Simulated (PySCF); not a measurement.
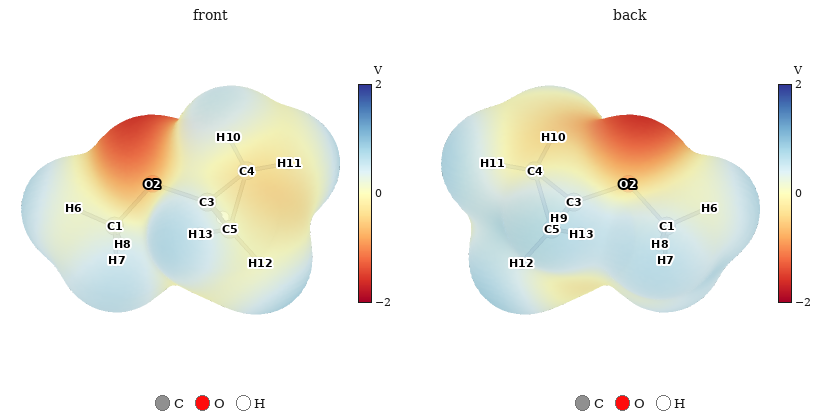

*C₄H₈O (cyclopropyl methyl ether). The molecular electrostatic potential painted on the density surface at 0.002 e/bohr³, seen from the front and from behind; the colour scale runs from red (negative) to blue (positive).*

Geometry: PBE0-D3(BJ)/def2-SVP.

These are results of PySCF, CAM-B3LYP/def2-SVPD, SCF density, gas phase, not measurements.

```csv
atom,x (Å),y (Å),z (Å)
C,1.7093,0.8497,0.5044
O,0.6821,0.0574,1.0230
C,-0.0350,-0.6071,0.0481
C,-1.4491,-0.9307,0.3679
C,-1.1373,0.1188,-0.6682
H,2.2122,1.3421,1.3484
H,1.3256,1.6273,-0.1839
H,2.4582,0.2480,-0.0469
H,0.5504,-1.3397,-0.5288
H,-1.8084,-0.5814,1.3390
H,-1.8524,-1.8936,0.0449
H,-1.3231,-0.1041,-1.7224
H,-1.3019,1.1612,-0.3818
```

Which sites attract a positive test charge, and which a negative one?

A positive charge is drawn to the negative regions and a negative charge to the positive ones. The most negative region (about −1.5 V) lies over O2, the most positive (about +0.7 V) over the C and H atoms. O2 is a likely acceptor of a hydrogen bond.

What dipole moment does the calculation give?

Its dipole moment is 1.26 D.

Run time: the TDDFT CAM-B3LYP/def2-SVPD run behind this (13 atoms in its input) took 95 s of wall time on one thread of Arm Neoverse N1, with a peak memory of 0.88 GiB. The host was shared with other jobs.
